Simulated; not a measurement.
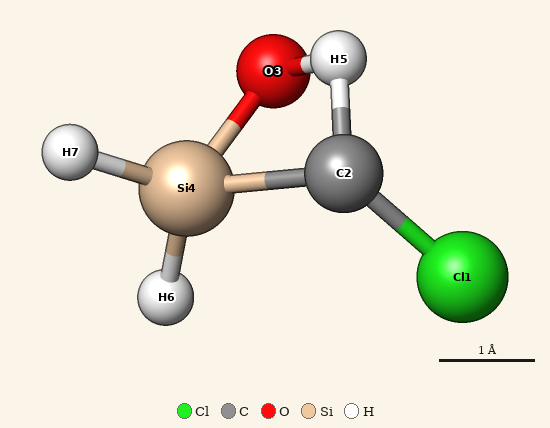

Figure 1. The structure as given in the input (ball-and-stick view, seen at a tilt; atoms are numbered from 1 in the order of the input).

**CH₃ClOSi: molecular dynamics (part 1 of 3)**

- system: CH₃ClOSi
- method: UKS PBE0-D4/def2-SVP

It belongs to a series of runs on one base structure; here: dynamics from the highest image of the converged band. Figures and captions count atoms from 1; the log counts them from 0 in places.

### Input file
```yaml
crystal:
  periodic: [false, false, false]
  atoms:
    - { symbol: Cl, position_ang: [-0.772818, -1.493169, 1.702503] }
    - { symbol: C, position_ang: [0.401862, -0.540349, 0.924652] }
    - { symbol: O, position_ang: [0.439393, -0.664392, -1.105364] }
    - { symbol: Si, position_ang: [-0.139407, 0.724047, -0.35405] }
    - { symbol: H, position_ang: [1.062299, -1.012198, -0.150182] }
    - { symbol: H, position_ang: [-1.589735, 0.948864, -0.57062] }
    - { symbol: H, position_ang: [0.659707, 1.969198, -0.49254] }
magnetization:
  spin_polarized: true
basis:
  gaussian: { orbitals: def2-SVP }
hamiltonian:
  xc: pbe0
  dispersion: d4
md:
  timestep: 0.5
  n_steps: 200
  ensemble: nve
  temperature: 100.0
  initial_velocities: maxwell_boltzmann
  seed: 10852
```

Run on 2 threads of Arm Neoverse V2, 24 GiB of memory available, shared host.

Launched with:
```bash
dft run input.yaml --threads 2 --pin off --max-ram 3072MiB --backend cpu --events-out ev --progress --plain --runs-dir out
```

### What the program printed
```
Engine: dft, aarch64-unknown-linux-gnu
Functional definition: PBE0
  parameter a = 0.25
  parameter kappa = 0.804
  parameter beta = 0.06672455060314922
  exchange = (1 - a)*pbe_x(kappa = kappa, mu = beta*pi^2/3) + a*exact_x
  correlation = pbe_c(beta = beta)
817 factors; integrals over basis functions are off by at most 5.1e-4 eV
mean field evaluation 1: about -23504.2393 eV, gradient 3.6e1 eV
mean field evaluation 2: about -23468.4974 eV, gradient 9.4e1 eV
mean field evaluation 4: about -23509.2797 eV, gradient 9.8e0 eV
mean field evaluation 8: about -23509.7439 eV, gradient 4.3e-1 eV
mean field evaluation 16: about -23509.7447 eV, gradient 8.4e-5 eV
mean field -23509.74473261 eV, -863.9671834460 hartree, gradient 1.3e-6 eV, S^2 0.000000; 1 other end points of the search recorded, 0 dependent functions left out
the calculation of the forces begins
reference -23509.74475472 eV, -863.9671842588 hartree; 24, 24 occupied and 55, 55 virtual orbitals, 817 factors
md step     0: t =     0.00 fs  T =   100.0 K  F+E_penalty+E_count = -23509.87506108 eV  E_kin = 0.064630 eV  conserved = -23509.81043108 eV  (51 SCF iters)
these checks for a lower state are left out or cut short: starts, cluster_reference, orbital_swaps, neighbouring_geometries, increment
817 factors; integrals over basis functions are off by at most 5.2e-4 eV
mean field evaluation 32: about -23509.7442 eV, gradient 3.0e-4 eV
mean field -23509.74424187 eV, -863.9671654116 hartree, gradient 1.9e-5 eV, S^2 0.000000; 0 other end points of the search recorded, 0 dependent functions left out
the calculation of the forces begins
reference -23509.74426397 eV, -863.9671662240 hartree; 24, 24 occupied and 55, 55 virtual orbitals, 817 factors
md step     1: t =     0.50 fs  T =    99.2 K  F+E_penalty+E_count = -23509.87451374 eV  E_kin = 0.064088 eV  conserved = -23509.81042539 eV  (46 SCF iters)
[... from here on the SCF iterations and repeated set-up lines of each step are left out, up to the last step ...]
md step     2: t =     1.00 fs  T =    96.7 K  F+E_penalty+E_count = -23509.87291861 eV  E_kin = 0.062507 eV  conserved = -23509.81041143 eV  (47 SCF iters)
md step     3: t =     1.50 fs  T =    93.0 K  F+E_penalty+E_count = -23509.87049263 eV  E_kin = 0.060101 eV  conserved = -23509.81039171 eV  (45 SCF iters)
md step     4: t =     2.00 fs  T =    88.5 K  F+E_penalty+E_count = -23509.86754543 eV  E_kin = 0.057176 eV  conserved = -23509.81036932 eV  (45 SCF iters)
md step     5: t =     2.50 fs  T =    83.7 K  F+E_penalty+E_count = -23509.86442960 eV  E_kin = 0.054082 eV  conserved = -23509.81034763 eV  (45 SCF iters)
md step     6: t =     3.00 fs  T =    79.2 K  F+E_penalty+E_count = -23509.86148850 eV  E_kin = 0.051158 eV  conserved = -23509.81033007 eV  (45 SCF iters)
md step     7: t =     3.50 fs  T =    75.3 K  F+E_penalty+E_count = -23509.85900774 eV  E_kin = 0.048690 eV  conserved = -23509.81031770 eV  (47 SCF iters)
md step     8: t =     4.00 fs  T =    72.5 K  F+E_penalty+E_count = -23509.85718471 eV  E_kin = 0.046873 eV  conserved = -23509.81031204 eV  (45 SCF iters)
md step     9: t =     4.50 fs  T =    70.9 K  F+E_penalty+E_count = -23509.85611027 eV  E_kin = 0.045797 eV  conserved = -23509.81031287 eV  (44 SCF iters)
md step    10: t =     5.00 fs  T =    70.3 K  F+E_penalty+E_count = -23509.85577218 eV  E_kin = 0.045454 eV  conserved = -23509.81031830 eV  (49 SCF iters)
md step    11: t =     5.50 fs  T =    70.8 K  F+E_penalty+E_count = -23509.85607928 eV  E_kin = 0.045752 eV  conserved = -23509.81032702 eV  (46 SCF iters)
md step    12: t =     6.00 fs  T =    72.0 K  F+E_penalty+E_count = -23509.85689592 eV  E_kin = 0.046560 eV  conserved = -23509.81033550 eV  (46 SCF iters)
md step    13: t =     6.50 fs  T =    73.9 K  F+E_penalty+E_count = -23509.85809183 eV  E_kin = 0.047751 eV  conserved = -23509.81034056 eV  (47 SCF iters)
md step    14: t =     7.00 fs  T =    76.2 K  F+E_penalty+E_count = -23509.85959246 eV  E_kin = 0.049253 eV  conserved = -23509.81033933 eV  (46 SCF iters)
md step    15: t =     7.50 fs  T =    79.1 K  F+E_penalty+E_count = -23509.86142485 eV  E_kin = 0.051095 eV  conserved = -23509.81032981 eV  (36 SCF iters)
md step    16: t =     8.00 fs  T =    82.7 K  F+E_penalty+E_count = -23509.86374959 eV  E_kin = 0.053438 eV  conserved = -23509.81031151 eV  (45 SCF iters)
md step    17: t =     8.50 fs  T =    87.5 K  F+E_penalty+E_count = -23509.86686936 eV  E_kin = 0.056583 eV  conserved = -23509.81028603 eV  (49 SCF iters)
md step    18: t =     9.00 fs  T =    94.3 K  F+E_penalty+E_count = -23509.87120559 eV  E_kin = 0.060948 eV  conserved = -23509.81025749 eV  (49 SCF iters)
md step    19: t =     9.50 fs  T =   103.7 K  F+E_penalty+E_count = -23509.87723642 eV  E_kin = 0.067003 eV  conserved = -23509.81023292 eV  (46 SCF iters)
md step    20: t =    10.00 fs  T =   116.3 K  F+E_penalty+E_count = -23509.88539407 eV  E_kin = 0.075173 eV  conserved = -23509.81022141 eV  (47 SCF iters)
md step    21: t =    10.50 fs  T =   132.6 K  F+E_penalty+E_count = -23509.89593296 eV  E_kin = 0.085701 eV  conserved = -23509.81023196 eV  (52 SCF iters)
md step    22: t =    11.00 fs  T =   152.4 K  F+E_penalty+E_count = -23509.90879615 eV  E_kin = 0.098525 eV  conserved = -23509.81027152 eV  (58 SCF iters)
md step    23: t =    11.50 fs  T =   175.1 K  F+E_penalty+E_count = -23509.92351417 eV  E_kin = 0.113171 eV  conserved = -23509.81034288 eV  (52 SCF iters)
md step    24: t =    12.00 fs  T =   199.2 K  F+E_penalty+E_count = -23509.93917382 eV  E_kin = 0.128733 eV  conserved = -23509.81044067 eV  (52 SCF iters)
md step    25: t =    12.50 fs  T =   222.8 K  F+E_penalty+E_count = -23509.95451840 eV  E_kin = 0.143973 eV  conserved = -23509.81054514 eV  (53 SCF iters)
md step    26: t =    13.00 fs  T =   243.9 K  F+E_penalty+E_count = -23509.96825525 eV  E_kin = 0.157635 eV  conserved = -23509.81062041 eV  (54 SCF iters)
md step    27: t =    13.50 fs  T =   261.4 K  F+E_penalty+E_count = -23509.97957946 eV  E_kin = 0.168955 eV  conserved = -23509.81062471 eV  (59 SCF iters)
md step    28: t =    14.00 fs  T =   275.7 K  F+E_penalty+E_count = -23509.98874702 eV  E_kin = 0.178210 eV  conserved = -23509.81053706 eV  (58 SCF iters)
md step    29: t =    14.50 fs  T =   289.2 K  F+E_penalty+E_count = -23509.99731137 eV  E_kin = 0.186923 eV  conserved = -23509.81038788 eV  (59 SCF iters)
md step    30: t =    15.00 fs  T =   305.3 K  F+E_penalty+E_count = -23510.00760376 eV  E_kin = 0.197339 eV  conserved = -23509.81026475 eV  (59 SCF iters)
md step    31: t =    15.50 fs  T =   326.7 K  F+E_penalty+E_count = -23510.02143469 eV  E_kin = 0.211171 eV  conserved = -23509.81026403 eV  (61 SCF iters)
md step    32: t =    16.00 fs  T =   353.3 K  F+E_penalty+E_count = -23510.03873564 eV  E_kin = 0.228332 eV  conserved = -23509.81040359 eV  (194 SCF iters)
md step    33: t =    16.50 fs  T =   381.6 K  F+E_penalty+E_count = -23510.05724393 eV  E_kin = 0.246606 eV  conserved = -23509.81063787 eV  (125 SCF iters, 3 dispersion substeps)
md step    34: t =    17.00 fs  T =   406.4 K  F+E_penalty+E_count = -23510.07347985 eV  E_kin = 0.262655 eV  conserved = -23509.81082511 eV  (67 SCF iters, 3 dispersion substeps)
md step    35: t =    17.50 fs  T =   423.7 K  F+E_penalty+E_count = -23510.08469601 eV  E_kin = 0.273825 eV  conserved = -23509.81087101 eV  (104 SCF iters, 3 dispersion substeps)
md step    36: t =    18.00 fs  T =   432.5 K  F+E_penalty+E_count = -23510.09031327 eV  E_kin = 0.279552 eV  conserved = -23509.81076091 eV  (59 SCF iters, 3 dispersion substeps)
md step    37: t =    18.50 fs  T =   435.7 K  F+E_penalty+E_count = -23510.09216226 eV  E_kin = 0.281614 eV  conserved = -23509.81054801 eV  (59 SCF iters, 3 dispersion substeps)
md step    38: t =    19.00 fs  T =   438.4 K  F+E_penalty+E_count = -23510.09367913 eV  E_kin = 0.283363 eV  conserved = -23509.81031563 eV  (56 SCF iters, 3 dispersion substeps)
md step    39: t =    19.50 fs  T =   446.3 K  F+E_penalty+E_count = -23510.09860693 eV  E_kin = 0.288464 eV  conserved = -23509.81014289 eV  (101 SCF iters, 3 dispersion substeps)
md step    40: t =    20.00 fs  T =   463.6 K  F+E_penalty+E_count = -23510.10972717 eV  E_kin = 0.299639 eV  conserved = -23509.81008822 eV  (59 SCF iters, 3 dispersion substeps)
md step    41: t =    20.50 fs  T =   491.6 K  F+E_penalty+E_count = -23510.12792233 eV  E_kin = 0.317743 eV  conserved = -23509.81017899 eV  (45 SCF iters, 3 dispersion substeps)
md step    42: t =    21.00 fs  T =   528.1 K  F+E_penalty+E_count = -23510.15173908 eV  E_kin = 0.341333 eV  conserved = -23509.81040613 eV  (57 SCF iters, 3 dispersion substeps)
md step    43: t =    21.50 fs  T =   567.7 K  F+E_penalty+E_count = -23510.17758509 eV  E_kin = 0.366876 eV  conserved = -23509.81070878 eV  (60 SCF iters, 3 dispersion substeps)
md step    44: t =    22.00 fs  T =   603.1 K  F+E_penalty+E_count = -23510.20073692 eV  E_kin = 0.389766 eV  conserved = -23509.81097073 eV  (45 SCF iters, 3 dispersion substeps)
md step    45: t =    22.50 fs  T =   628.4 K  F+E_penalty+E_count = -23510.21718205 eV  E_kin = 0.406136 eV  conserved = -23509.81104650 eV  (44 SCF iters, 3 dispersion substeps)
md step    46: t =    23.00 fs  T =   642.1 K  F+E_penalty+E_count = -23510.22582904 eV  E_kin = 0.414988 eV  conserved = -23509.81084143 eV  (44 SCF iters, 3 dispersion substeps)
md step    47: t =    23.50 fs  T =   648.9 K  F+E_penalty+E_count = -23510.22983631 eV  E_kin = 0.419415 eV  conserved = -23509.81042086 eV  (43 SCF iters, 3 dispersion substeps)
md step    48: t =    24.00 fs  T =   658.3 K  F+E_penalty+E_count = -23510.23550871 eV  E_kin = 0.425473 eV  conserved = -23509.81003576 eV  (44 SCF iters, 3 dispersion substeps)
md step    49: t =    24.50 fs  T =   678.6 K  F+E_penalty+E_count = -23510.24854437 eV  E_kin = 0.438584 eV  conserved = -23509.80996081 eV  (42 SCF iters, 3 dispersion substeps)
md step    50: t =    25.00 fs  T =   711.4 K  F+E_penalty+E_count = -23510.27005092 eV  E_kin = 0.459800 eV  conserved = -23509.81025117 eV  (43 SCF iters, 3 dispersion substeps)
md step    51: t =    25.50 fs  T =   750.5 K  F+E_penalty+E_count = -23510.29575875 eV  E_kin = 0.485070 eV  conserved = -23509.81068917 eV  (43 SCF iters, 3 dispersion substeps)
md step    52: t =    26.00 fs  T =   786.3 K  F+E_penalty+E_count = -23510.31917215 eV  E_kin = 0.508185 eV  conserved = -23509.81098696 eV  (44 SCF iters, 3 dispersion substeps)
md step    53: t =    26.50 fs  T =   812.0 K  F+E_penalty+E_count = -23510.33582405 eV  E_kin = 0.524819 eV  conserved = -23509.81100515 eV  (42 SCF iters, 3 dispersion substeps)
md step    54: t =    27.00 fs  T =   827.3 K  F+E_penalty+E_count = -23510.34545504 eV  E_kin = 0.534662 eV  conserved = -23509.81079262 eV  (42 SCF iters, 3 dispersion substeps)
md step    55: t =    27.50 fs  T =   836.9 K  F+E_penalty+E_count = -23510.35138920 eV  E_kin = 0.540897 eV  conserved = -23509.81049212 eV  (43 SCF iters, 3 dispersion substeps)
md step    56: t =    28.00 fs  T =   848.1 K  F+E_penalty+E_count = -23510.35838555 eV  E_kin = 0.548143 eV  conserved = -23509.81024208 eV  (43 SCF iters, 3 dispersion substeps)
md step    57: t =    28.50 fs  T =   867.0 K  F+E_penalty+E_count = -23510.37044473 eV  E_kin = 0.560312 eV  conserved = -23509.81013264 eV  (38 SCF iters, 3 dispersion substeps)
md step    58: t =    29.00 fs  T =   896.1 K  F+E_penalty+E_count = -23510.38933097 eV  E_kin = 0.579132 eV  conserved = -23509.81019894 eV  (38 SCF iters, 3 dispersion substeps)
md step    59: t =    29.50 fs  T =   933.9 K  F+E_penalty+E_count = -23510.41397934 eV  E_kin = 0.603554 eV  conserved = -23509.81042540 eV  (42 SCF iters, 3 dispersion substeps)
md step    60: t =    30.00 fs  T =   974.8 K  F+E_penalty+E_count = -23510.44076592 eV  E_kin = 0.630023 eV  conserved = -23509.81074266 eV  (42 SCF iters, 3 dispersion substeps)
md step    61: t =    30.50 fs  T =  1011.4 K  F+E_penalty+E_count = -23510.46466361 eV  E_kin = 0.653637 eV  conserved = -23509.81102671 eV  (41 SCF iters, 3 dispersion substeps)
md step    62: t =    31.00 fs  T =  1036.9 K  F+E_penalty+E_count = -23510.48124474 eV  E_kin = 0.670122 eV  conserved = -23509.81112302 eV  (41 SCF iters, 3 dispersion substeps)
md step    63: t =    31.50 fs  T =  1049.3 K  F+E_penalty+E_count = -23510.48906612 eV  E_kin = 0.678140 eV  conserved = -23509.81092597 eV  (42 SCF iters, 3 dispersion substeps)
md step    64: t =    32.00 fs  T =  1053.2 K  F+E_penalty+E_count = -23510.49118484 eV  E_kin = 0.680695 eV  conserved = -23509.81049025 eV  (43 SCF iters, 3 dispersion substeps)
md step    65: t =    32.50 fs  T =  1058.5 K  F+E_penalty+E_count = -23510.49418431 eV  E_kin = 0.684114 eV  conserved = -23509.81007002 eV  (43 SCF iters, 3 dispersion substeps)
md step    66: t =    33.00 fs  T =  1074.4 K  F+E_penalty+E_count = -23510.50433560 eV  E_kin = 0.694376 eV  conserved = -23509.80995965 eV  (43 SCF iters, 3 dispersion substeps)
md step    67: t =    33.50 fs  T =  1103.3 K  F+E_penalty+E_count = -23510.52328514 eV  E_kin = 0.713048 eV  conserved = -23509.81023689 eV  (43 SCF iters, 3 dispersion substeps)
md step    68: t =    34.00 fs  T =  1139.2 K  F+E_penalty+E_count = -23510.54692166 eV  E_kin = 0.736233 eV  conserved = -23509.81068868 eV  (43 SCF iters, 3 dispersion substeps)
md step    69: t =    34.50 fs  T =  1172.0 K  F+E_penalty+E_count = -23510.56845922 eV  E_kin = 0.757447 eV  conserved = -23509.81101231 eV  (43 SCF iters, 3 dispersion substeps)
md step    70: t =    35.00 fs  T =  1194.3 K  F+E_penalty+E_count = -23510.58292277 eV  E_kin = 0.771873 eV  conserved = -23509.81104978 eV  (45 SCF iters, 3 dispersion substeps)
md step    71: t =    35.50 fs  T =  1205.0 K  F+E_penalty+E_count = -23510.58962689 eV  E_kin = 0.778785 eV  conserved = -23509.81084152 eV  (45 SCF iters, 3 dispersion substeps)
md step    72: t =    36.00 fs  T =  1208.7 K  F+E_penalty+E_count = -23510.59171968 eV  E_kin = 0.781190 eV  conserved = -23509.81052948 eV  (45 SCF iters, 3 dispersion substeps)
md step    73: t =    36.50 fs  T =  1212.8 K  F+E_penalty+E_count = -23510.59405866 eV  E_kin = 0.783802 eV  conserved = -23509.81025650 eV  (45 SCF iters, 3 dispersion substeps)
md step    74: t =    37.00 fs  T =  1223.6 K  F+E_penalty+E_count = -23510.60095795 eV  E_kin = 0.790840 eV  conserved = -23509.81011777 eV  (39 SCF iters, 3 dispersion substeps)
md step    75: t =    37.50 fs  T =  1244.7 K  F+E_penalty+E_count = -23510.61462855 eV  E_kin = 0.804474 eV  conserved = -23509.81015414 eV  (40 SCF iters, 3 dispersion substeps)
md step    76: t =    38.00 fs  T =  1275.2 K  F+E_penalty+E_count = -23510.63449471 eV  E_kin = 0.824139 eV  conserved = -23509.81035577 eV  (39 SCF iters, 3 dispersion substeps)
md step    77: t =    38.50 fs  T =  1310.1 K  F+E_penalty+E_count = -23510.65736543 eV  E_kin = 0.846705 eV  conserved = -23509.81066041 eV  (43 SCF iters, 3 dispersion substeps)
md step    78: t =    39.00 fs  T =  1342.3 K  F+E_penalty+E_count = -23510.67848058 eV  E_kin = 0.867530 eV  conserved = -23509.81095031 eV  (44 SCF iters, 3 dispersion substeps)
md step    79: t =    39.50 fs  T =  1365.2 K  F+E_penalty+E_count = -23510.69342354 eV  E_kin = 0.882352 eV  conserved = -23509.81107197 eV  (45 SCF iters, 3 dispersion substeps)
md step    80: t =    40.00 fs  T =  1376.4 K  F+E_penalty+E_count = -23510.70049975 eV  E_kin = 0.889590 eV  conserved = -23509.81090947 eV  (46 SCF iters, 3 dispersion substeps)
md step    81: t =    40.50 fs  T =  1380.0 K  F+E_penalty+E_count = -23510.70239639 eV  E_kin = 0.891896 eV  conserved = -23509.81050014 eV  (44 SCF iters, 3 dispersion substeps)
md step    82: t =    41.00 fs  T =  1385.4 K  F+E_penalty+E_count = -23510.70544948 eV  E_kin = 0.895364 eV  conserved = -23509.81008540 eV  (46 SCF iters, 3 dispersion substeps)
md step    83: t =    41.50 fs  T =  1401.8 K  F+E_penalty+E_count = -23510.71593885 eV  E_kin = 0.905969 eV  conserved = -23509.80996999 eV  (53 SCF iters, 3 dispersion substeps)
md step    84: t =    42.00 fs  T =  1431.7 K  F+E_penalty+E_count = -23510.73559212 eV  E_kin = 0.925335 eV  conserved = -23509.81025673 eV  (43 SCF iters, 3 dispersion substeps)
md step    85: t =    42.50 fs  T =  1468.9 K  F+E_penalty+E_count = -23510.76008988 eV  E_kin = 0.949346 eV  conserved = -23509.81074426 eV  (83 SCF iters, 3 dispersion substeps)
md step    86: t =    43.00 fs  T =  1502.2 K  F+E_penalty+E_count = -23510.78200484 eV  E_kin = 0.970890 eV  conserved = -23509.81111505 eV  (42 SCF iters, 3 dispersion substeps)
md step    87: t =    43.50 fs  T =  1523.0 K  F+E_penalty+E_count = -23510.79553072 eV  E_kin = 0.984343 eV  conserved = -23509.81118727 eV  (42 SCF iters, 3 dispersion substeps)
md step    88: t =    44.00 fs  T =  1529.3 K  F+E_penalty+E_count = -23510.79934509 eV  E_kin = 0.988358 eV  conserved = -23509.81098733 eV  (42 SCF iters, 3 dispersion substeps)
md step    89: t =    44.50 fs  T =  1525.2 K  F+E_penalty+E_count = -23510.79637945 eV  E_kin = 0.985720 eV  conserved = -23509.81065980 eV  (40 SCF iters, 3 dispersion substeps)
```

Cost: the PBE0-D4/def2-SVP dynamics run behind this (7 atoms in its input) needed 8.1 min of wall time on 2 threads of Arm Neoverse V2. The machine was shared, and the program was a development build.
